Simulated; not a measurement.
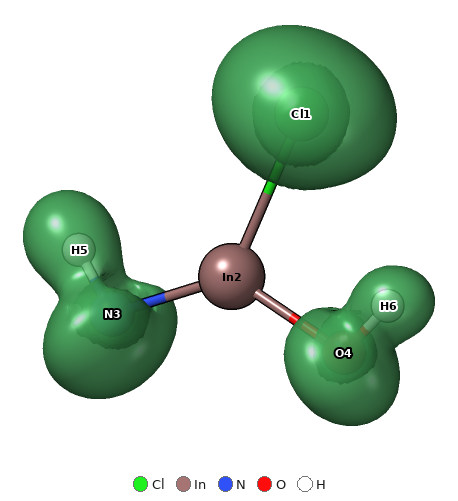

Figure. ClH$_{2}$InNO (SMILES [NH-][In]([OH])[Cl]) (charge −1). Isosurface of the electron localisation function at 0.75 (green), seen at an oblique angle. Core shells and regions of very low density are left out.

Geometry: B3LYP-D3(BJ)/def2-SVPD; core potentials replace the inner electrons of In.

All numbers below come from isolated molecule in a Gaussian basis; Kohn-Sham density functional theory, functional PBE0.

Input file:

```
basis:
  gaussian: {orbitals: def2-TZVPD}
crystal:
  periodic: [false, false, false]
  atoms:
    - {symbol: Cl, position_ang: [2.724241, 0.158820, 1.706203]}
    - {symbol: In, position_ang: [0.668653, -0.676549, 0.433929]}
    - {symbol: N, position_ang: [-1.244582, -0.126283, 0.475743]}
    - {symbol: O, position_ang: [1.720232, -2.103275, -0.626746]}
    - {symbol: H, position_ang: [-1.278973, 0.636625, 1.169231]}
    - {symbol: H, position_ang: [2.637991, -2.030228, -0.335022]}
total_charge: -1
hamiltonian: {xc: pbe0}
output: {forces: true, orbitals: {seedname: orbitals}}
```

Command:

```sh
dft run input.yaml --threads 2 --pin off --max-ram 4350MiB --events-out events.jsonl --progress --plain --runs-dir runs
```

What do the ELF domains correspond to?

Answer. At this value the surface marks out one region wrapped around Cl (its valence shell), one joined region spread over several atoms (H, N), in which their bonds and any lone pairs are merged and one joined region spread over several atoms (H, O), in which their bonds and any lone pairs are merged.

Values along some short contacts:
In–N (1.99 Å): the ELF peaks at about 0.75 in the valence shell of N, 0.6 Å from its nucleus, and drops to about 0.20 between the two atoms. In–O (2.07 Å): the ELF peaks at about 0.85 in the valence shell of O, 0.6 Å from its nucleus, and drops to about 0.15 between the two atoms.

The run behind this (6 atoms in its input) took 6.6 s on 2 threads of Arm Neoverse V1. The host was shared, and the program was a development build.
